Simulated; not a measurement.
# Bi adsorbed on Au: density of states

Bi on a (110) slab of Au, 5 metal layers, one Bi atom per 2 × 2 cell, in a hollow between four metal atoms. Computed with PBE (a plane-wave cutoff of 420 eV and 6 × 6 × 1 k-points). Curves are smoothed (Gaussian, σ = 0.15 eV).

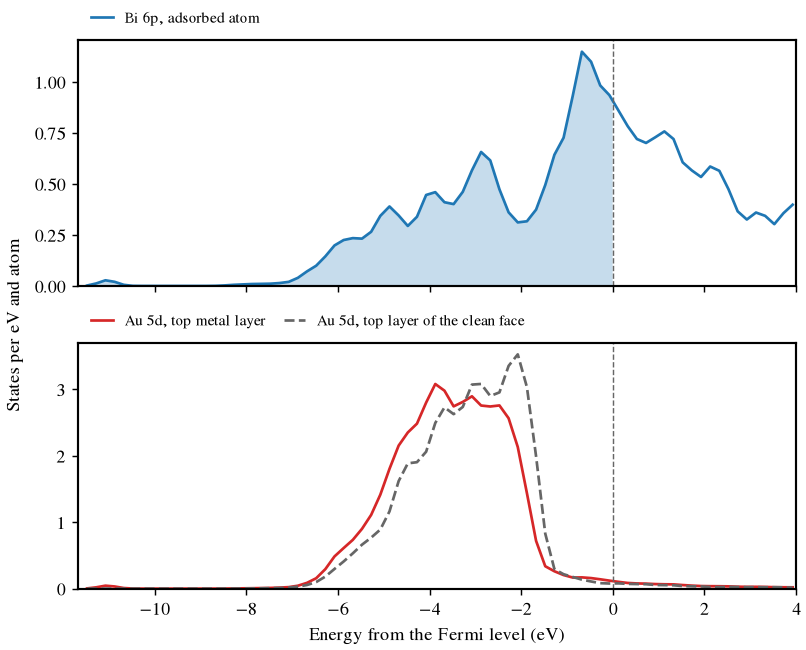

The filled Bi 6p states hold 3.2 electrons and peak at −2.9 eV and −0.7 eV. Counted from −9.7 eV up, the filled Au 5d states of the top metal layer are centred at −3.5 eV, against −3.2 eV without Bi. The work function is 4.36 eV, against 4.98 eV for the clean face.

Spin–orbit coupling is left out. It splits the 6p states of Bi by over 1 eV, so the real states there look different. The Au 5d level splits in two as well.

Wall times of the underlying runs (PBE, cutoff 420 eV), all on 1 × NVIDIA GB200 with 8 threads of Arm Neoverse V2, shared host:

| run | formula | atoms | k-mesh | wall time |
| --- | --- | --- | --- | --- |
| relaxation of atoms and DOS | Au | 5 | 10×14×1 | 4.1 s |
| SCF, states at listed k-points and DOS | BiAu20 | 21 | 6×6×1 | 7.9 s |
